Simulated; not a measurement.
# Stretching a chain: linear Si chain

Runs of a linear Si chain, by PBE; each point is a run of its own.

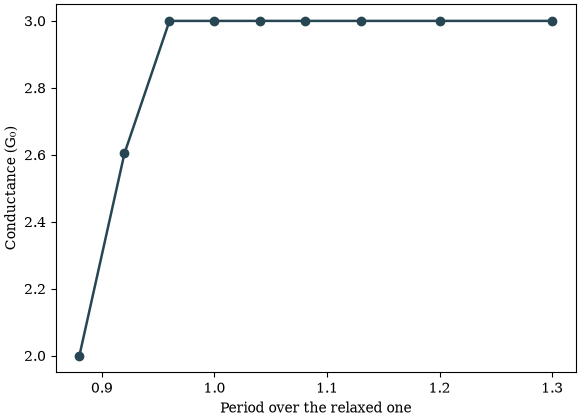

At the relaxed period the conductance is 3.00 G₀; squeezed to 0.88 of it the chain has 2.00 and drawn out to 1.30 it has 3.00. The atoms stay evenly spaced along the axis here, where a real chain might bend, pair up or break. The values count the open channels of a perfect chain, without contacts. Thermal smearing keeps some of them from being whole numbers.

| Period over the relaxed one | Conductance (G₀) |
| --- | --- |
| 0.88 | 2.00 |
| 0.92 | 2.60 |
| 0.96 | 3.00 |
| 1 | 3.00 |
| 1.04 | 3.00 |
| 1.08 | 3.00 |
| 1.13 | 3.00 |
| 1.2 | 3.00 |
| 1.3 | 3.00 |

Unless a measurement is named, the values are calculated.

Measured cost of this study's runs, whether or not they are used above (SCF and transmission, PBE, spin-polarised, Si, 1 atom, cutoff 420 eV), all on 4 threads of Arm Neoverse V1, shared host:

| k-mesh | wall time |
| --- | --- |
| 1×1×41 | 15 s |
| 1×1×40 | 14 s |
| 1×1×38 | 13 s |
| 1×1×36 | 12 s |
| 1×1×35 | 12 s |
| 1×1×34 | 12 s |
| 1×1×32 | 15 s |
| 1×1×30 | 15 s |
| 1×1×28 | 9.5 s |
